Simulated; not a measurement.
**AlBH (doublet): inputs that go wrong at scale of all distances = 1.286**

2 inputs are run for AlBH (doublet) as typed; the log has to tell whether the result can be used and what must change.

Program: an electronic-structure code, Gaussian basis. Level of theory: the settings change from run to run. These are calculated values, not measurements.

10 further runs of the same task are left out: 6 that didn't finish, 4 set aside as unsound or not needed.

## Step 1: The system

The geometry derives from a PBE0/def2-TZVP stationary point (not a proven minimum). All distances are scaled together.

3 atoms, charge 0, spin multiplicity 2.

Atoms are counted from 1 here; the program's logs count them from 0.

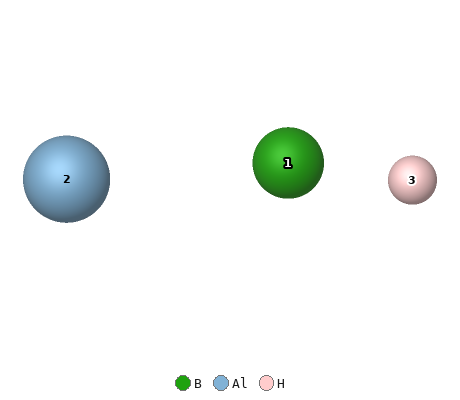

The geometry (boron green, aluminium light blue, hydrogen pink); atoms are numbered from 1 in the order of the file.

## Step 2: Try 1

in.yaml reads:

```yaml
crystal:
  periodic: [false, false, false]
  atoms:
    - {symbol: B, position_ang: [0.000000, -0.118289, 0.404237]}
    - {symbol: Al, position_ang: [0.000000, -0.042889, -2.321279]}
    - {symbol: H, position_ang: [0.000000, 0.161178, 1.917042]}
basis:
  gaussian: {orbitals: 6-31G}
magnetization: {spin_polarized: false, initial_magnetization: 1}
hamiltonian: {xc: r2scan}
correlation: {method: fic_mrcisd_q, electrons: valence, active_space: {window: {electrons: 3, orbitals: 3}}}
```

Started as:

```bash
$ dft run in.yaml --threads 1 --pin off --events-out ev --progress --plain --max-ram 2393MiB
```

Log:

```text
Error: invalid value for `correlation.active_space`: it starts from restricted Hartree–Fock orbitals; set hamiltonian.xc: hf without magnetization.spin_polarized
```

It took 0.03 s on 1 thread of Intel Xeon 6975P-C, shared host.

Diagnosis: The run was refused. An active space is asked on a functional's orbitals. Cure: start from Hartree-Fock.

## Step 3: Try 2

in.yaml reads:

```yaml
crystal:
  periodic: [false, false, false]
  atoms:
    - {symbol: B, position_ang: [0.000000, -0.118289, 0.404237]}
    - {symbol: Al, position_ang: [0.000000, -0.042889, -2.321279]}
    - {symbol: H, position_ang: [0.000000, 0.161178, 1.917042]}
basis:
  gaussian: {orbitals: 6-31G}
magnetization: {spin_polarized: false, initial_magnetization: 1}
hamiltonian: {xc: pbe0}
correlation: {method: sc_nevpt2, electrons: outside_noble_gas, active_space: {window: {electrons: 3, orbitals: 3}}}
```

The command is unchanged.

Log:

```text
Error: invalid value for `correlation.active_space`: it starts from restricted Hartree–Fock orbitals; set hamiltonian.xc: hf without magnetization.spin_polarized
```

Wall time 0.03 s (1 thread of Intel Xeon 6975P-C, shared host).

Diagnosis: The run was refused. An active space is asked on a functional's orbitals. Fix: start from Hartree-Fock.

## Step 4: Summary

| try | level | ended | cause | time |
| --- | --- | --- | --- | --- |
| 1 | MRCISD+Q(3,3)/6-31G | refused | an active space is asked on a functional's orbitals | 0.03 s |
| 2 | NEVPT2(3,3)/6-31G | refused | an active space is asked on a functional's orbitals | 0.03 s |

2 refused.
